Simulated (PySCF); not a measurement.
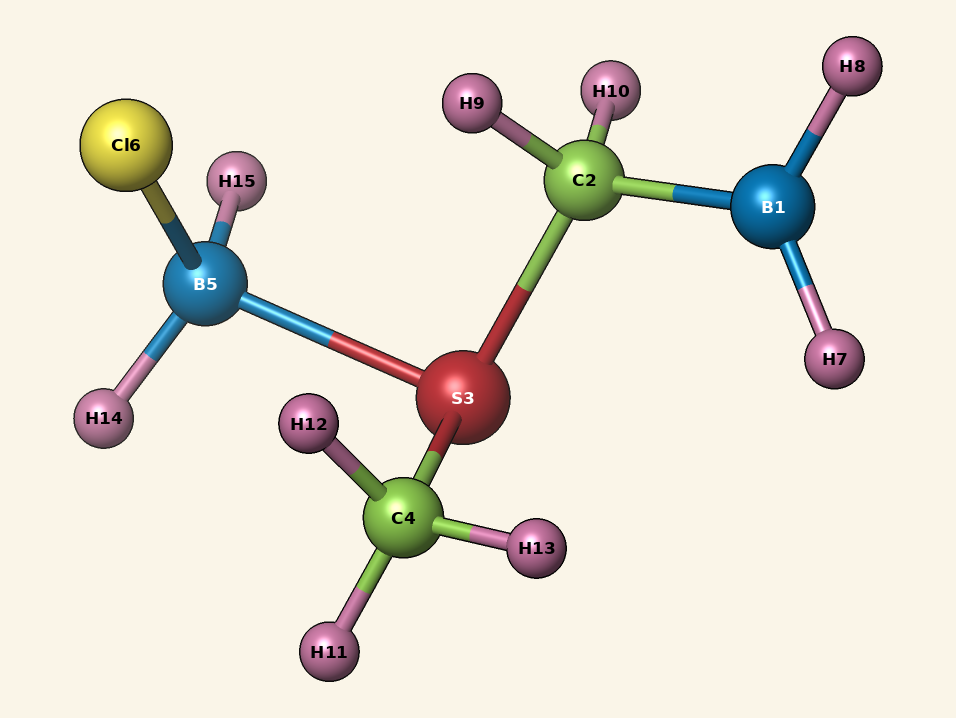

The geometry was computed by an optimisation with GFN2-xTB. No frequency run is at hand to confirm it as a minimum. Method: B3LYP/pcJ-1 indirect spin-spin coupling, non-relativistic, gas phase (PySCF 2.14.0). Isotopes: 11B, 13C, 1H, 33S.

Give the spin–spin coupling constants of these pairs, with the number of bonds between them: B1/H7, B1/C2, B1/H8, S3/B5, B5/H14, B1/H10, B1/B5, B5/H9, B5/H12, B5/H13.

```json
{"pair": "B1, H7", "bonds apart": "1", "J (Hz)": "133.7"}
{"pair": "B1, C2", "bonds apart": "1", "J (Hz)": "51.4"}
{"pair": "B1, H8", "bonds apart": "1", "J (Hz)": "138.1"}
{"pair": "S3, B5", "bonds apart": "1", "J (Hz)": "−6.6"}
{"pair": "B5, H14", "bonds apart": "1", "J (Hz)": "140.9"}
{"pair": "B1, H10", "bonds apart": "2", "J (Hz)": "−3.7"}
{"pair": "B1, B5", "bonds apart": "3", "J (Hz)": "1.1"}
{"pair": "B5, H9", "bonds apart": "3", "J (Hz)": "2.1"}
{"pair": "B5, H12", "bonds apart": "3", "J (Hz)": "2.3"}
{"pair": "B5, H13", "bonds apart": "3", "J (Hz)": "2.8"}
```

The geometry is semi-empirical. Around B such bond lengths and angles can be off by a tenth of an ångström or more and by several degrees, and values that hang on the shape move with them.

The B3LYP/pcJ-1 indirect spin-spin coupling run behind this (15 atoms in its input) took 1.7 min (wall time) on one thread of Arm Neoverse N1, with a peak memory of 1 GiB. The host was shared with other jobs.
